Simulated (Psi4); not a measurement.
## Single-point calculation of BPH₄

- system: BPH₄, SMILES BP
- method: B3LYP/6-31G*, RKS (Psi4 1.11)

The geometry comes from this level: GFN2-xTB.

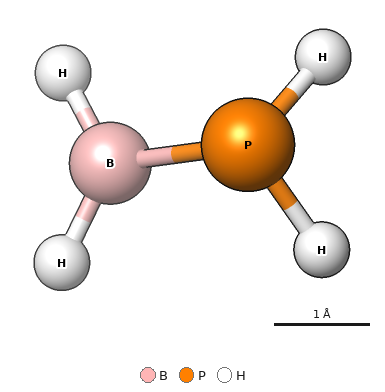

Figure 1. The structure (ball-and-stick view, seen at a tilt). Bond lengths as drawn: B–H 1.17 Å, B–P 1.84 Å and H–P 1.38 Å.

## Input (input.inp)
```
memory 1600 MB

molecule mol {
  B      0.00502667    -1.64020669     0.22465064
  P      0.71571487     1.75512093     0.49062959
  H     -1.46918647    -2.55337904     1.59290684
  H      1.24576415    -2.91182229    -1.08834997
  H      1.13215382     2.49264324    -1.97234495
  H     -1.62945415     2.85764385     0.75250784
  units bohr
  symmetry c1
}

set {
  basis                6-31G*
  puream               true
  e_convergence        1e-09
  d_convergence        1e-08
  scf_type             pk
  dft_radial_points    99
  dft_spherical_points 590
}

E, wfn = energy("b3lyp", return_wfn=True)
oeprop(wfn, "WIBERG_LOWDIN_INDICES", "LOWDIN_CHARGES", "MAYER_INDICES")
print_variables()
```

Machine: 1 thread of Intel Xeon @ 2.50GHz (Skylake/Cascade Lake), 16 GiB of memory available, shared host.

Run as:
```bash
psi4 -i input.inp -o input.out -n 1
```

## Log
```
Psi4 1.11 release

   => Loading Basis Set <=

    Name: 6-31G*
    Role: ORBITAL
    Keyword: BASIS

         ---------------------------------------------------------
                                   SCF
                              RKS Reference
                        1 Threads,   1525 MiB Core
         ---------------------------------------------------------

  ==> Geometry <==

    Molecular point group: c1
    Full point group: C1

    Geometry (in Bohr), charge = 0, multiplicity = 1:

       Center              X                  Y                   Z               Mass
    ------------   -----------------  -----------------  -----------------  -----------------
         B           -0.462161320034    -2.426686004811    -0.143691146266    11.009305360000
         P            0.248526879966     0.968641615189     0.122287803734    30.973761998420
         H           -1.936374460034    -3.339858354811     1.224565053734     1.007825032230
         H            0.778576159966    -3.698301604811    -1.456691756266     1.007825032230
         H            0.664965829966     1.706163925189    -2.340686736266     1.007825032230
         H           -2.096642140034     2.071164535189     0.384166053734     1.007825032230

  Running in c1 symmetry.

  Rotational constants: A =      3.03400  B =      0.44703  C =      0.41537 [cm^-1]
  Rotational constants: A =  90956.93557  B =  13401.76034  C =  12452.53370 [MHz]
  Nuclear repulsion =   46.914828271215498

  Charge       = 0
  Multiplicity = 1
  Electrons    = 24
  Nalpha       = 12
  Nbeta        = 12

  ==> Algorithm <==

  SCF Algorithm Type is PK.
  DIIS enabled.
  MOM disabled.
  Fractional occupation disabled.
  Guess Type is SAD.
  Energy threshold   = 1.00e-09
  Density threshold  = 1.00e-08
  Integral threshold = 1.00e-12

  ==> Primary Basis <==

  Basis Set: 6-31G*
    Blend: 6-31G*
    Number of shells: 22
    Number of basis functions: 40
    Number of Cartesian functions: 42
    Spherical Harmonics?: true
    Max angular momentum: 2

  ==> DFT Potential <==

   => LibXC <=

    Version 7.1.2

   => Composite Functional: B3LYP <=

    B3LYP Hyb-GGA Exchange-Correlation Functional

    Deriv               =              1
    GGA                 =           TRUE
    Meta                =          FALSE

    Exchange Hybrid     =           TRUE
    MP2 Hybrid          =          FALSE

   => Exchange Functionals <=

    0.0800   Slater exchange
    0.7200         Becke 88

   => Exact (HF) Exchange <=

    0.2000               HF

   => Correlation Functionals <=

    0.1900   Vosko, Wilk & Nusair (VWN5_RPA)
    0.8100   Lee, Yang & Parr

   => LibXC Density Thresholds  <==

    XC_HYB_GGA_XC_B3LYP:  1.00E-15

   => Molecular Quadrature <=

    Radial Scheme          =       TREUTLER
    Pruning Scheme         =           NONE
    Nuclear Scheme         =       TREUTLER

    Blocking Scheme        =         OCTREE
    BS radius alpha        =              1
    Pruning alpha          =              1
    Radial Points          =             99
    Spherical Points       =            590
    Total Points           =         333463
    Total Blocks           =           2430
    Max Points             =            256
    Max Functions          =             40
    Weights Tolerance      =       1.00E-15

  ==> Integral Setup <==

  Using in-core PK algorithm.
   Calculation information:
      Number of atoms:                   6
      Number of AO shells:              22
      Number of primitives:             58
      Number of atomic orbitals:        42
      Number of basis functions:        40

      Integral cutoff                 1.00e-12
      Number of threads:                 1

  Performing in-core PK
  Using 673220 doubles for integral storage.
  We computed 31881 shell quartets total.
  Whereas there are 32131 unique shell quartets.

  ==> DiskJK: Disk-Based J/K Matrices <==

    J tasked:                  Yes
    K tasked:                  Yes
    wK tasked:                  No
    Memory [MiB]:              785
    Schwarz Cutoff:          1E-12

  Cached 100.0% of DFT collocation blocks in 0.350 [GiB].

  Minimum eigenvalue in the overlap matrix is 7.1094396711E-03.
  Reciprocal condition number of the overlap matrix is 1.6815934261E-03.
    Using symmetric orthogonalization.

  ==> Pre-Iterations <==

  SCF Guess: Superposition of Atomic Densities via on-the-fly atomic UHF (no occupation information).

   -------------------------
    Irrep   Nso     Nmo
   -------------------------
     A         40      40
   -------------------------
    Total      40      40
   -------------------------

  ==> Iterations <==

                        Total Energy        Delta E     RMS |[F,P]|

   @RKS iter SAD:  -368.16776764527293   -3.68168e+02   0.00000e+00
   @RKS iter   1:  -368.49826692324689   -3.30499e-01   7.70567e-03 DIIS/ADIIS
   @RKS iter   2:  -368.51266977267932   -1.44028e-02   7.03439e-03 DIIS/ADIIS
   @RKS iter   3:  -368.57513435872852   -6.24646e-02   9.93348e-04 DIIS/ADIIS
   @RKS iter   4:  -368.57626926698617   -1.13491e-03   3.31412e-04 DIIS/ADIIS
   @RKS iter   5:  -368.57640609255446   -1.36826e-04   6.08149e-05 DIIS
   @RKS iter   6:  -368.57641075983554   -4.66728e-06   7.56797e-06 DIIS
   @RKS iter   7:  -368.57641082704907   -6.72135e-08   1.98882e-06 DIIS
   @RKS iter   8:  -368.57641083230919   -5.26012e-09   3.99056e-07 DIIS
   @RKS iter   9:  -368.57641083252042   -2.11230e-10   2.49880e-08 DIIS
   @RKS iter  10:  -368.57641083252122   -7.95808e-13   5.57203e-09 DIIS
  Energy and wave function converged.

  ==> Post-Iterations <==

   Electrons on quadrature grid:
      Ntotal   =   23.9999998861 ; deviation = -1.139e-07

    Orbital Energies [Eh]
    ---------------------

    Doubly Occupied:

       1A    -77.049760     2A     -6.753167     3A     -6.543283
       4A     -4.704870     5A     -4.703108     6A     -4.700490
       7A     -0.660686     8A     -0.495077     9A     -0.415684
      10A     -0.350996    11A     -0.346323    12A     -0.265681

    Virtual:

      13A     -0.059343    14A      0.043297    15A      0.075092
      16A      0.134325    17A      0.179472    18A      0.184162
      19A      0.291420    20A      0.298176    21A      0.323441
      22A      0.338147    23A      0.410002    24A      0.419076
      25A      0.469834    26A      0.651950    27A      0.677281
      28A      0.677309    29A      0.775581    30A      0.800531
      31A      0.827389    32A      0.938415    33A      0.954616
      34A      1.106200    35A      1.160176    36A      1.297318
      37A      1.419148    38A      1.653507    39A      1.809704
      40A      1.823019

    Final Occupation by Irrep:
              A
    DOCC [    12 ]
    NA   [    12 ]
    NB   [    12 ]

  @RKS Final Energy:  -368.57641083252122

   => Energetics <=

    Nuclear Repulsion Energy =             46.9148282712154980
    One-Electron Energy =                -600.4138375718407588
    Two-Electron Energy =                 208.1765478706691681
    DFT Exchange-Correlation Energy =     -23.2539494025650768
    Empirical Dispersion Energy =           0.0000000000000000
    VV10 Nonlocal Energy =                  0.0000000000000000
    Total Energy =                       -368.5764108325211623

Computation Completed

Properties will be evaluated at   0.000000,   0.000000,   0.000000 [a0]

Properties computed using the SCF density matrix

 Multipole Moments:

 ------------------------------------------------------------------------------------
     Multipole            Electronic (a.u.)      Nuclear  (a.u.)        Total (a.u.)
 ------------------------------------------------------------------------------------

 L = 1.  Multiply by 2.5417464519 to convert [e a0] to [Debye]
 Dipole X            :          0.9599903           -1.1723780           -0.2123877
 Dipole Y            :          0.9851606           -0.8646373            0.1205233
 Dipole Z            :          0.8415780           -1.0727861           -0.2312080
 Magnitude           :                                                    0.3362909

 ------------------------------------------------------------------------------------

	total time  =          7 seconds =       0.12 minutes

Properties will be evaluated at   0.000000,   0.000000,   0.000000 [a0]
OEProp: No title given, name of density matrix used for the following properties is 'SCF density'
  Lowdin Charges: (a.u.)
   Center  Symbol    Alpha    Beta     Spin     Total
       1     B     2.63171  2.63171  0.00000 -0.26341
       2     P     7.46737  7.46737  0.00000  0.06525
       3     H     0.47279  0.47279  0.00000  0.05442
       4     H     0.47280  0.47280  0.00000  0.05441
       5     H     0.47767  0.47767  0.00000  0.04466
       6     H     0.47766  0.47766  0.00000  0.04468

  Total alpha = 12.00000, Total beta = 12.00000, Total charge = -0.00000

  Mayer Bond Indices:

  Irrep: 1 Size: 6 x 6

                 1                   2                   3                   4                   5

    1     0.00000000000000     1.28832695806311     0.97829289477707     0.97829025878733     0.01553726413866
    2     1.28832695806311     0.00000000000000    -0.00227805079807    -0.00226850701510     0.93645000625458
    3     0.97829289477707    -0.00227805079807     0.00000000000000    -0.00633795671600     0.00542884060082
    4     0.97829025878733    -0.00226850701510    -0.00633795671600     0.00000000000000     0.00160859427011
    5     0.01553726413866     0.93645000625458     0.00542884060082     0.00160859427011     0.00000000000000
    6     0.01556671961546     0.93643327697883     0.00160755787000     0.00542688804041     0.00335131151195

                 6

    1     0.01556671961546
    2     0.93643327697883
    3     0.00160755787000
    4     0.00542688804041
    5     0.00335131151195
    6     0.00000000000000

  Atomic Valences:

 #  #
 Irrep: 1
      1:    3.276014095381636
      2:    3.156663683483353
      3:    0.976713285733822
      4:    0.976719277366758
      5:    0.962376016776117
      6:    0.962385754016654

  Wiberg Bond Indices using Orthogonal Lowdin Orbitals:

  Irrep: 1 Size: 6 x 6

                 1                   2                   3                   4                   5

    1     0.00000000000000     1.49367558642873     0.96366933773494     0.96366218418809     0.03053726046293
    2     1.49367558642873     0.00000000000000     0.03029236824045     0.03029187526580     0.96753187560962
    3     0.96366933773494     0.03029236824045     0.00000000000000     0.01063023320253     0.00812705041367
    4     0.96366218418809     0.03029187526580     0.01063023320253     0.00000000000000     0.00275307812428
    5     0.03053726046293     0.96753187560962     0.00812705041367     0.00275307812428     0.00000000000000
    6     0.03055501640279     0.96751693395715     0.00274855935581     0.00812295164534     0.00684134144002

                 6

    1     0.03055501640279
    2     0.96751693395715
    3     0.00274855935581
    4     0.00812295164534
    5     0.00684134144002
    6     0.00000000000000

  Atomic Valences:

 #  #
 Irrep: 1
      1:    3.482099385217482
      2:    3.489308639501738
      3:    1.015467548947401
      4:    1.015460322426035
      5:    1.015790606050531
      6:    1.015784802801108

  Variable Map:
  ----------------------------------------------------------------------------
  "CURRENT ENERGY"              =>    -368.576410832521
  "CURRENT REFERENCE ENERGY"    =>    -368.576410832521
  "DD SOLVATION ENERGY"         =>       0.000000000000
  "DFT FUNCTIONAL TOTAL ENERGY" =>    -368.576410832521
  "DFT TOTAL ENERGY"            =>    -368.576410832521
  "DFT VV10 ENERGY"             =>       0.000000000000
  "DFT XC ENERGY"               =>     -23.253949402565
  "GRID ELECTRONS ALPHA"        =>      11.999999943040
  "GRID ELECTRONS BETA"         =>      11.999999943040
  "GRID ELECTRONS TOTAL"        =>      23.999999886080
  "NUCLEAR REPULSION ENERGY"    =>      46.914828271215
  "ONE-ELECTRON ENERGY"         =>    -600.413837571841
  "PCM POLARIZATION ENERGY"     =>       0.000000000000
  "PE ENERGY"                   =>       0.000000000000
  "SCF ITERATION ENERGY"        =>    -368.576410832521
  "SCF ITERATIONS"              =>      10.000000000000
  "SCF TOTAL ENERGY"            =>    -368.576410832521
  "TWO-ELECTRON ENERGY"         =>     208.176547870669
  "XC GRID RADIAL POINTS"       =>      99.000000000000
  "XC GRID SPHERICAL POINTS"    =>     590.000000000000
  "XC GRID TOTAL POINTS"        =>  333463.000000000000

  Array Variable Map:
  ----------------------------------------------------------------------------
  "CURRENT DIPOLE"              =>      -0.212387716694 ... -0.231208011158 1 by 3
  "SCF DIPOLE"                  =>      -0.212387716694 ... -0.231208011158 1 by 3
  "SCF TOTAL ENERGIES"          =>    -368.167767645273 ... -368.576410832521 1 by 11

    Psi4 run time: 0:00:06.80
```

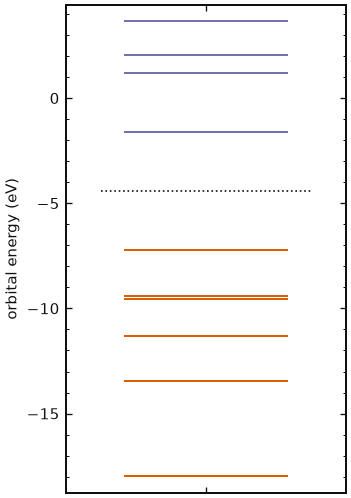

Figure 2. Orbital energies near the frontier; the dotted line parts filled from empty levels, and levels within 0.02 eV of each other stand side by side. Highest filled −7.23 eV, lowest empty −1.61 eV, 5.62 eV apart.

## Key numbers

| quantity | value |
| --- | --- |
| outcome | converged |
| total energy | −368.576411 hartree |
| basis functions | 40 |
| HOMO | −7.23 eV |
| LUMO | −1.61 eV |
| dipole moment | 0.85 D |
| wall time | 8.1 s |
| peak memory | 0.6 GiB |
